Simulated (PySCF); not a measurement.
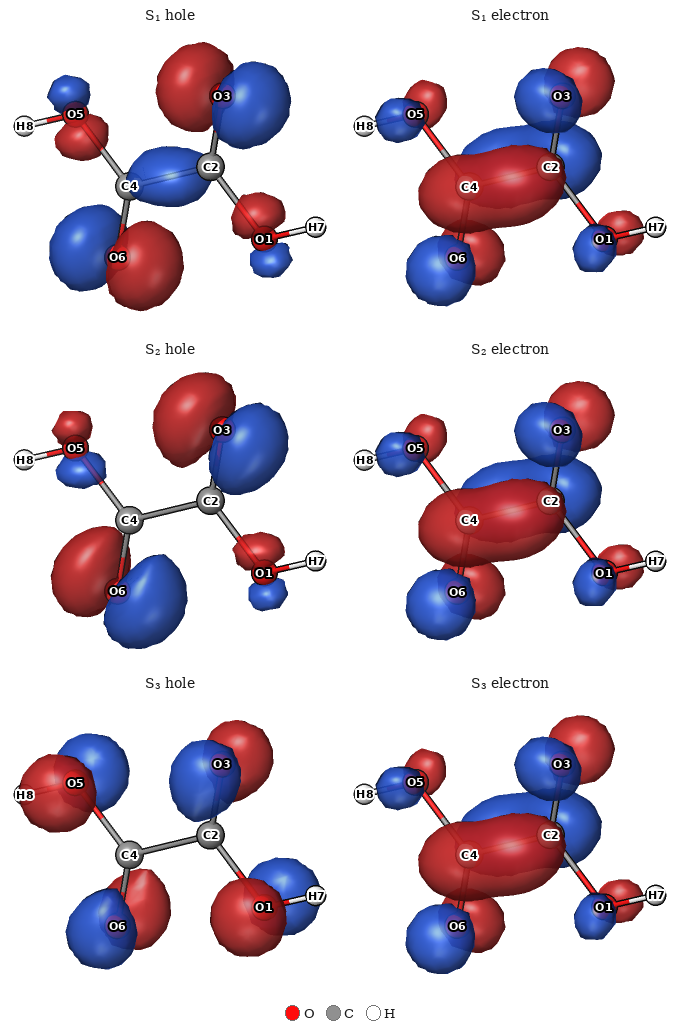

C$_{2}$H$_{2}$O$_{4}$, SMILES `OC(=O)C(O)=O`. Leading natural transition orbitals (full linear response singlet states).

Method: BHandHLYP/6-31+G*; geometry: GFN2-xTB; program: PySCF. No frequency check shows the geometry to be a minimum.

Geometry (Å), atoms numbered from 1:

```
O1      -1.4745    0.9474    0.0000
C2      -0.7543   -0.1629    0.0000
O3      -1.2037   -1.2730    0.0000
C4       0.7543    0.1629    0.0000
O5       1.4745   -0.9474    0.0000
O6       1.2037    1.2730    0.0000
H7      -2.4263    0.7500    0.0000
H8       2.4263   -0.7500    0.0000
```

Describe these excited states.

Answer. By state:
- S₁: 4.62 eV (268 nm), f = 0.000 (very weak), n → π*; the leading pair carries 96 %; hole on O3 and O6 (36 % each), C2 and C4 (8 % each) and O1 and O5 (6 % each), electron on C2 and C4 (24 % each), O3 and O6 (18 % each) and O1 and O5 (7 % each); their centroids lie 0.0 Å apart.
- S₂: 6.08 eV (204 nm), f = 0.000 (dark), n → π*; the leading pair carries 86 %; hole on O3 and O6 (38 % each), C2 and C4 (7 % each) and O1 and O5 (5 % each), electron on C2 and C4 (25 % each), O3 and O6 (18 % each) and O1 and O5 (7 % each); their centroids lie 0.0 Å apart.
- S₃: 7.63 eV (163 nm), f = 0.000 (dark); the leading pair carries 83 %; hole on O1, O3, O5 and O6 (21 % each) and C2 and C4 (6 % each), electron on C2 and C4 (24 % each), O3 and O6 (16 % each) and O1 and O5 (7 % each) (shares are of the whole state, not of the leading pair alone); their centroids lie 0.0 Å apart.

The PySCF run behind this (8 atoms in its input) took 5.2 min of wall time on one thread of Intel Xeon 6975P-C (Granite Rapids). The host was shared with other jobs, which can slow a run.
